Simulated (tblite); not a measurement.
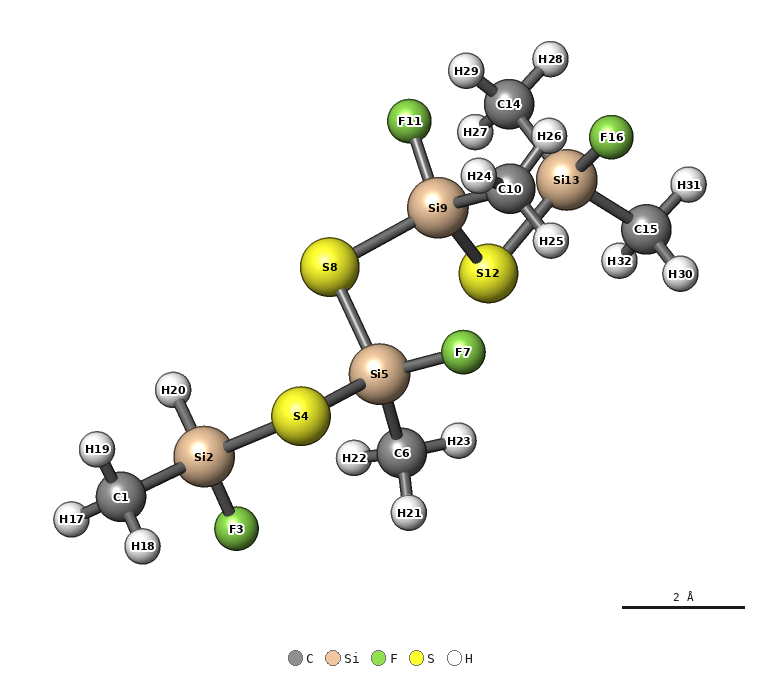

The starting structure (ball-and-stick view, seen at a tilt; atoms are numbered from 1 in the order of the input).

Run report: C5H16F4S3Si4, geometry relaxation (part 1 of 2)

The run: geometry relaxation of C5H16F4S3Si4. Method and program: GFN2-xTB geometry optimisation, gas phase (tblite 0.8.0).

Input
```
{"job": {"xc": "GFN2-xTB", "basis": "xTB", "kind": "relax"}, "charge": 0, "multiplicity": 1}
C      6.446600    -1.286500     0.123900
Si     4.650900    -0.943100    -0.212200
F      4.511000    -0.480900    -1.723400
S      3.998000     0.648400     1.040500
Si     1.966700     0.700500     0.403300
C      1.798400     0.909500    -1.422500
F      1.331700     1.999600     1.092700
S      0.985000    -1.013800     1.147900
Si    -0.999100    -0.262200     1.318600
C     -1.138900     1.199900     2.424000
F     -1.858400    -1.452200     1.974800
S     -1.781900     0.062600    -0.637300
Si    -3.850700     0.159800    -0.102900
C     -4.535300    -1.524500     0.179100
C     -4.743800     1.039300    -1.479300
F     -4.009100     1.048500     1.222200
H      6.814300    -2.076400    -0.522500
H      7.051200    -0.401200    -0.053600
H      6.601400    -1.596300     1.165800
H      3.853700    -2.166700     0.021100
H      2.558400     1.601100    -1.810300
H      1.900100    -0.034400    -1.958000
H      0.838700     1.343400    -1.676600
H     -0.431500     1.136100     3.250500
H     -0.949000     2.146200     1.895200
H     -2.141600     1.275700     2.870000
H     -4.387000    -2.170600    -0.684600
H     -5.617300    -1.471500     0.372900
H     -4.083100    -2.012900     1.045400
H     -4.336900     2.037200    -1.632600
H     -5.798700     1.132300    -1.249000
H     -4.658900     0.484800    -2.422600
```

The first line tells a small driver script what to run in tblite; the rest is the geometry in Å.

Run on 1 CPU thread, shared host.

Command:
```bash
OMP_NUM_THREADS=1 python <driver script> task.json out
```

Output
```
step      E/eV     max force
  0   -1491.85439    1.525
  1   -1491.96821    0.539
  2   -1491.99278    0.318
  3   -1492.01257    0.299
  4   -1492.02707    0.244
  5   -1492.03922    0.278
  6   -1492.05137    0.298
  7   -1492.06375    0.249
  8   -1492.07319    0.209
  9   -1492.07940    0.177
 10   -1492.08387    0.128
 11   -1492.08800    0.124
 12   -1492.09164    0.140
 13   -1492.09431    0.112
 14   -1492.09657    0.100
 15   -1492.09933    0.120
 16   -1492.10301    0.166
 17   -1492.10720    0.159
 18   -1492.11045    0.108
 19   -1492.11211    0.077
 20   -1492.11319    0.080
 21   -1492.11471    0.095
 22   -1492.11691    0.129
 23   -1492.11928    0.107
 24   -1492.12084    0.077
 25   -1492.12164    0.066
 26   -1492.12230    0.073
 27   -1492.12321    0.087
 28   -1492.12436    0.075
 29   -1492.12549    0.060
 30   -1492.12638    0.056
 31   -1492.12710    0.069
 32   -1492.12781    0.070
 33   -1492.12855    0.049
 34   -1492.12932    0.052
 35   -1492.13011    0.055
 36   -1492.13085    0.057
 37   -1492.13142    0.051
 38   -1492.13184    0.041
 39   -1492.13223    0.043
 40   -1492.13271    0.051
 41   -1492.13329    0.067
 42   -1492.13387    0.068
 43   -1492.13438    0.051
 44   -1492.13488    0.045
 45   -1492.13547    0.059
 46   -1492.13607    0.073
 47   -1492.13652    0.061
 48   -1492.13680    0.037
 49   -1492.13680    0.037
 50   -1492.13693    0.027
 51   -1492.13750    0.036
 52   -1492.13769    0.039
 53   -1492.13812    0.034
 54   -1492.13834    0.027
 55   -1492.13861    0.037
 56   -1492.13888    0.041
 57   -1492.13917    0.035
 58   -1492.13938    0.023
 59   -1492.13954    0.029
 60   -1492.13971    0.034
 61   -1492.13995    0.036
 62   -1492.14025    0.031
 63   -1492.14057    0.032
 64   -1492.14087    0.040
 65   -1492.14119    0.043
 66   -1492.14156    0.035
 67   -1492.14197    0.039
 68   -1492.14242    0.040
 69   -1492.14288    0.058
 70   -1492.14335    0.062
 71   -1492.14379    0.045
 72   -1492.14422    0.039
 73   -1492.14472    0.071
 74   -1492.14541    0.093
 75   -1492.14628    0.089
 76   -1492.14716    0.061
 77   -1492.14782    0.045
 78   -1492.14831    0.045
 79   -1492.14878    0.057
 80   -1492.14935    0.056
 81   -1492.14995    0.063
 82   -1492.15040    0.056
 83   -1492.15103    0.067
 84   -1492.15166    0.056
 85   -1492.15223    0.064
 86   -1492.15266    0.061
 87   -1492.15304    0.038
 88   -1492.15334    0.042
 89   -1492.15371    0.046
 90   -1492.15417    0.067
 91   -1492.15466    0.075
 92   -1492.15511    0.061
 93   -1492.15554    0.044
 94   -1492.15588    0.048
 95   -1492.15631    0.053
 96   -1492.15681    0.053
 97   -1492.15724    0.044
 98   -1492.15761    0.049
 99   -1492.15802    0.048
100   -1492.15847    0.054
101   -1492.15888    0.064
102   -1492.15926    0.038
103   -1492.15954    0.031
104   -1492.15964    0.024
105   -1492.15977    0.021
106   -1492.15986    0.023
107   -1492.15996    0.027
108   -1492.16005    0.023
109   -1492.16011    0.016
110   -1492.16017    0.017
111   -1492.16025    0.025
112   -1492.16038    0.032
113   -1492.16056    0.033
114   -1492.16073    0.025
115   -1492.16084    0.017
116   -1492.16090    0.016
117   -1492.16096    0.017
118   -1492.16101    0.014
119   -1492.16106    0.012
120   -1492.16109    0.013
121   -1492.16113    0.014
122   -1492.16117    0.016
123   -1492.16123    0.015
124   -1492.16130    0.016
125   -1492.16137    0.015
126   -1492.16143    0.015
127   -1492.16149    0.017
128   -1492.16154    0.018
129   -1492.16160    0.016
130   -1492.16166    0.011
131   -1492.16170    0.012
132   -1492.16174    0.014
133   -1492.16178    0.014
134   -1492.16183    0.016
135   -1492.16190    0.017
136   -1492.16199    0.017
137   -1492.16208    0.019
138   -1492.16214    0.017
139   -1492.16219    0.014
140   -1492.16223    0.015
141   -1492.16229    0.016
142   -1492.16238    0.026
143   -1492.16250    0.030
144   -1492.16264    0.024
145   -1492.16276    0.018
146   -1492.16290    0.026
147   -1492.16305    0.034
148   -1492.16320    0.034
149   -1492.16332    0.026
150   -1492.16340    0.019
151   -1492.16349    0.020
152   -1492.16357    0.026
153   -1492.16369    0.032
154   -1492.16380    0.032
155   -1492.16390    0.023
156   -1492.16399    0.022
157   -1492.16408    0.033
158   -1492.16419    0.037
159   -1492.16431    0.034
160   -1492.16442    0.031
161   -1492.16451    0.019
162   -1492.16456    0.018
163   -1492.16463    0.016
164   -1492.16471    0.021
165   -1492.16480    0.023
166   -1492.16489    0.020
167   -1492.16497    0.020
168   -1492.16503    0.020
169   -1492.16507    0.024
170   -1492.16513    0.019
171   -1492.16518    0.011
172   -1492.16523    0.017
173   -1492.16527    0.016
174   -1492.16532    0.016
175   -1492.16536    0.014
176   -1492.16540    0.010
177   -1492.16543    0.010
178   -1492.16545    0.011
179   -1492.16549    0.013
180   -1492.16553    0.012
181   -1492.16556    0.012
182   -1492.16560    0.011
183   -1492.16564    0.012
184   -1492.16570    0.013
185   -1492.16574    0.010
186   -1492.16577    0.009
187   -1492.16580    0.011
188   -1492.16583    0.012
189   -1492.16587    0.012
190   -1492.16591    0.010
191   -1492.16593    0.007
192   -1492.16594    0.007
193   -1492.16595    0.007
194   -1492.16598    0.009
195   -1492.16600    0.012
196   -1492.16602    0.013
197   -1492.16605    0.009
198   -1492.16607    0.008
199   -1492.16609    0.009
200   -1492.16610    0.010
201   -1492.16611    0.009
202   -1492.16613    0.007
203   -1492.16615    0.009
204   -1492.16618    0.013
205   -1492.16622    0.016
206   -1492.16626    0.013
207   -1492.16629    0.010
208   -1492.16631    0.008
209   -1492.16633    0.011
210   -1492.16636    0.013
211   -1492.16638    0.011
212   -1492.16641    0.011
213   -1492.16642    0.008
214   -1492.16644    0.010
215   -1492.16646    0.010
216   -1492.16648    0.008
217   -1492.16649    0.007
218   -1492.16650    0.006
219   -1492.16652    0.007
220   -1492.16653    0.007
221   -1492.16654    0.005
222   -1492.16655    0.005
223   -1492.16656    0.006
224   -1492.16657    0.007
225   -1492.16658    0.009
226   -1492.16660    0.010
227   -1492.16663    0.012
228   -1492.16666    0.011
229   -1492.16668    0.007
230   -1492.16670    0.007
231   -1492.16671    0.008
232   -1492.16673    0.010
233   -1492.16675    0.009
234   -1492.16677    0.009
235   -1492.16678    0.007
236   -1492.16679    0.007
237   -1492.16680    0.009
238   -1492.16682    0.007
239   -1492.16683    0.006
240   -1492.16683    0.005
241   -1492.16684    0.007
242   -1492.16685    0.009
243   -1492.16686    0.009
244   -1492.16687    0.005
245   -1492.16687    0.004
246   -1492.16687    0.005
247   -1492.16688    0.006
248   -1492.16688    0.007
249   -1492.16689    0.006
250   -1492.16690    0.005
251   -1492.16691    0.007
252   -1492.16691    0.008
253   -1492.16693    0.008
254   -1492.16694    0.006
255   -1492.16694    0.007
256   -1492.16695    0.007
257   -1492.16696    0.008
258   -1492.16697    0.008
259   -1492.16698    0.005
260   -1492.16698    0.006
261   -1492.16699    0.006
262   -1492.16699    0.006
263   -1492.16700    0.005
264   -1492.16701    0.004
265   -1492.16701    0.004
266   -1492.16702    0.005
267   -1492.16702    0.005
268   -1492.16702    0.006
269   -1492.16703    0.006
270   -1492.16704    0.005
271   -1492.16704    0.005
272   -1492.16705    0.006
273   -1492.16706    0.006
274   -1492.16707    0.005
275   -1492.16707    0.005
276   -1492.16708    0.006
277   -1492.16708    0.005
278   -1492.16709    0.005
279   -1492.16709    0.004
280   -1492.16710    0.003
```

Trajectory as extended XYZ (Å, eV, eV/Å), 12 frames, from step=0 to step=280
```
32
Properties=species:S:1:pos:R:3:forces:R:3 step=0 energy=-1491.85439
C     6.4466   -1.2865    0.1239    0.5420  -0.0430   0.4390
Si    4.6509   -0.9431   -0.2122   -0.3050  -1.0290   0.8280
F     4.5110   -0.4809   -1.7234   -0.1870   0.1830  -0.7690
S     3.9980    0.6484    1.0405    0.0290   0.2500   0.2030
Si    1.9667    0.7005    0.4033    0.3830   0.0040   0.3300
C     1.7984    0.9095   -1.4225    0.1580   0.3620  -1.0680
F     1.3317    1.9996    1.0927   -0.0180   0.3490   0.2170
S     0.9850   -1.0138    1.1479   -0.0750  -0.6520   0.2770
Si   -0.9991   -0.2622    1.3186   -0.0020  -0.4130  -0.6190
C    -1.1389    1.1999    2.4240   -0.3650   1.2230   0.8350
F    -1.8584   -1.4522    1.9748    0.0000  -0.2770   0.1240
S    -1.7819    0.0626   -0.6373    0.3330   0.0790  -0.1650
Si   -3.8507    0.1598   -0.1029    0.1430   0.3380  -0.4410
C    -4.5353   -1.5245    0.1791   -0.7630  -1.0860   0.5100
C    -4.7438    1.0393   -1.4793   -0.0980   0.1920  -0.6830
F    -4.0091    1.0485    1.2222   -0.0090   0.2720   0.4660
H     6.8143   -2.0764   -0.5225    0.0150  -0.0050   0.0270
H     7.0512   -0.4012   -0.0536    0.0790  -0.0240   0.0470
H     6.6014   -1.5963    1.1658    0.0050   0.1170  -0.4040
H     3.8537   -2.1667    0.0211    0.0870   0.4990  -0.2540
H     2.5584    1.6011   -1.8103   -0.1530  -0.2760   0.0920
H     1.9001   -0.0344   -1.9580   -0.0310   0.1590   0.0430
H     0.8387    1.3434   -1.6766   -0.1940  -0.0760  -0.0440
H    -0.4315    1.1361    3.2505   -0.0120   0.0670  -0.0790
H    -0.9490    2.1462    1.8952   -0.0650  -0.4010   0.2420
H    -2.1416    1.2757    2.8700    0.3320  -0.0520  -0.2070
H    -4.3870   -2.1706   -0.6846   -0.0070   0.0430   0.1090
H    -5.6173   -1.4715    0.3729    0.3790  -0.0780  -0.0890
H    -4.0831   -2.0129    1.0454   -0.0630   0.0200  -0.1760
H    -4.3369    2.0372   -1.6326   -0.1030  -0.0710  -0.0930
H    -5.7987    1.1323   -1.2490   -0.0280   0.0520  -0.0100
H    -4.6589    0.4848   -2.4226   -0.0080   0.2730   0.3110
32
Properties=species:S:1:pos:R:3:forces:R:3 step=25 energy=-1492.12164
C     6.5395   -1.3101    0.1518    0.0180   0.0090   0.0180
Si    4.7055   -1.0515   -0.1722    0.0200  -0.0200  -0.0320
F     4.5497   -0.5941   -1.7157   -0.0440  -0.0290  -0.0390
S     4.0612    0.6305    1.0037    0.0020  -0.0050  -0.0050
Si    2.0260    0.7169    0.3673    0.0160   0.0200   0.0030
C     1.7474    0.9473   -1.4819   -0.0190   0.0000   0.0010
F     1.4602    2.0250    1.1284   -0.0120   0.0150   0.0060
S     1.0010   -0.9967    1.1684   -0.0030   0.0130   0.0060
Si   -0.9883   -0.2212    1.3464   -0.0280   0.0250  -0.0110
C    -1.1670    1.2387    2.5254    0.0020   0.0030   0.0150
F    -1.7763   -1.4859    1.9766   -0.0160   0.0160  -0.0010
S    -1.7866    0.1226   -0.6147   -0.0270   0.0070   0.0110
Si   -3.9167    0.1243   -0.1948   -0.0100   0.0150   0.0080
C    -4.5790   -1.6001    0.2013    0.0020   0.0160  -0.0060
C    -4.7791    1.0972   -1.5647    0.0080  -0.0130   0.0080
F    -4.0852    0.9991    1.1652    0.0060   0.0110   0.0180
H     6.9455   -2.0778   -0.4997   -0.0160  -0.0050   0.0210
H     7.0873   -0.3898   -0.0346    0.0260   0.0020   0.0170
H     6.7217   -1.6024    1.1800    0.0390  -0.0150   0.0050
H     3.8017   -2.1756   -0.0387    0.0310   0.0110  -0.0010
H     2.4593    1.6479   -1.9089   -0.0110  -0.0010   0.0320
H     1.8559    0.0042   -2.0090   -0.0110   0.0190  -0.0180
H     0.7441    1.3209   -1.6658   -0.0170  -0.0190  -0.0260
H    -0.4559    1.1689    3.3431    0.0040  -0.0130   0.0070
H    -0.9873    2.1801    2.0150    0.0020  -0.0110   0.0070
H    -2.1671    1.2719    2.9473   -0.0070  -0.0180  -0.0260
H    -4.4352   -2.2876   -0.6268    0.0040   0.0060   0.0170
H    -5.6415   -1.5620    0.4246    0.0120  -0.0010  -0.0100
H    -4.0728   -2.0132    1.0702   -0.0010  -0.0080  -0.0290
H    -4.3473    2.0891   -1.6695   -0.0020  -0.0290  -0.0050
H    -5.8331    1.2164   -1.3319    0.0210  -0.0090  -0.0070
H    -4.7028    0.5986   -2.5252    0.0120   0.0090   0.0170
32
Properties=species:S:1:pos:R:3:forces:R:3 step=50 energy=-1492.13693
C     6.5946   -1.3161    0.1591   -0.0030   0.0080   0.0050
Si    4.7579   -1.0982   -0.1975   -0.0080   0.0030   0.0150
F     4.5557   -0.7463   -1.7635   -0.0060  -0.0250   0.0070
S     4.0879    0.6339    0.8927   -0.0090  -0.0030   0.0030
Si    2.0272    0.7266    0.3354   -0.0120  -0.0020   0.0060
C     1.6872    0.9719   -1.5020    0.0000  -0.0010   0.0040
F     1.4970    2.0339    1.1244    0.0000   0.0130  -0.0100
S     0.9898   -0.9566    1.1853   -0.0090  -0.0100  -0.0100
Si   -1.0053   -0.1845    1.3561    0.0210   0.0020   0.0110
C    -1.1945    1.2423    2.5739    0.0080  -0.0030   0.0040
F    -1.8032   -1.4602    1.9523    0.0160   0.0120   0.0140
S    -1.8119    0.1870   -0.5943    0.0150   0.0040   0.0090
Si   -3.9394    0.1439   -0.1697    0.0240   0.0020  -0.0090
C    -4.5758   -1.5968    0.1936   -0.0020   0.0060  -0.0070
C    -4.7725    1.0931   -1.5718   -0.0060  -0.0030  -0.0040
F    -4.1202    1.0107    1.1934   -0.0200   0.0000  -0.0070
H     7.0232   -2.0828   -0.4792   -0.0070   0.0060   0.0030
H     7.1413   -0.3921   -0.0105   -0.0060   0.0090  -0.0130
H     6.7594   -1.6073    1.1913    0.0080  -0.0080   0.0000
H     3.8952   -2.2396    0.0237   -0.0120   0.0080  -0.0090
H     2.3358    1.7389   -1.9151   -0.0120   0.0040  -0.0020
H     1.8594    0.0558   -2.0587    0.0110   0.0080  -0.0040
H     0.6545    1.2689   -1.6635   -0.0010  -0.0100   0.0020
H    -0.5168    1.1266    3.4145   -0.0010  -0.0120   0.0080
H    -0.9745    2.1962    2.1046    0.0070  -0.0090  -0.0050
H    -2.2096    1.2827    2.9577    0.0010  -0.0060  -0.0190
H    -4.4240   -2.2601   -0.6522    0.0050   0.0020  -0.0030
H    -5.6382   -1.5822    0.4183   -0.0030   0.0100   0.0000
H    -4.0619   -2.0292    1.0478    0.0030   0.0110  -0.0080
H    -4.3425    2.0844   -1.6829   -0.0010  -0.0010   0.0110
H    -5.8345    1.2085   -1.3829   -0.0080  -0.0050   0.0130
H    -4.6563    0.5785   -2.5194    0.0040  -0.0050  -0.0050
32
Properties=species:S:1:pos:R:3:forces:R:3 step=76 energy=-1492.14716
C     6.5549   -1.2996    0.1526   -0.0060   0.0110  -0.0040
Si    4.7034   -1.1243   -0.1428    0.0090  -0.0060  -0.0150
F     4.4488   -0.8541   -1.7188    0.0060  -0.0200   0.0130
S     4.0746    0.6619    0.8787   -0.0260   0.0020  -0.0170
Si    2.0163    0.7281    0.3094    0.0300   0.0370  -0.0160
C     1.6768    0.9702   -1.5294   -0.0020   0.0020   0.0040
F     1.4723    2.0334    1.0933    0.0000   0.0170  -0.0170
S     1.0159   -0.9681    1.1698   -0.0490  -0.0100   0.0150
Si   -0.9759   -0.1973    1.3788    0.0290   0.0060   0.0300
C    -1.1593    1.2243    2.6044    0.0010  -0.0090  -0.0050
F    -1.7594   -1.4828    1.9728   -0.0160   0.0290  -0.0090
S    -1.7735    0.2046   -0.5700   -0.0400   0.0130  -0.0180
Si   -3.9074    0.1684   -0.1806    0.0500  -0.0220   0.0280
C    -4.5387   -1.5744    0.1644   -0.0120  -0.0360   0.0160
C    -4.7726    1.0928   -1.5763    0.0200   0.0000   0.0130
F    -4.1008    1.0329    1.1818   -0.0200   0.0030   0.0040
H     6.9799   -2.0621   -0.4929   -0.0050   0.0080   0.0120
H     7.0616   -0.3598   -0.0522    0.0270  -0.0090  -0.0070
H     6.7692   -1.5692    1.1817   -0.0010  -0.0070  -0.0120
H     3.8420   -2.2491    0.1521    0.0090  -0.0040   0.0100
H     2.2149    1.8347   -1.9073   -0.0060   0.0060   0.0100
H     1.9888    0.1072   -2.1094    0.0100  -0.0010   0.0160
H     0.6153    1.1220   -1.7051   -0.0020  -0.0010   0.0020
H    -0.5749    1.0475    3.5028    0.0000  -0.0330  -0.0140
H    -0.8194    2.1603    2.1715   -0.0100  -0.0100   0.0060
H    -2.1989    1.3446    2.8945    0.0030  -0.0030  -0.0150
H    -4.3885   -2.2297   -0.6869    0.0270  -0.0120  -0.0260
H    -5.5999   -1.5682    0.3905   -0.0330   0.0220   0.0170
H    -4.0218   -2.0116    1.0126    0.0180  -0.0280   0.0270
H    -4.3847    2.1016   -1.6735   -0.0110   0.0270  -0.0240
H    -5.8375    1.1571   -1.3782    0.0000   0.0160  -0.0150
H    -4.6367    0.5902   -2.5274    0.0000   0.0130  -0.0120
```

Run time: the GFN2-xTB geometry optimisation behind this (32 atoms in its input) took 7.4 s of wall time on one thread of Arm Neoverse V2. The machine was shared with other jobs.
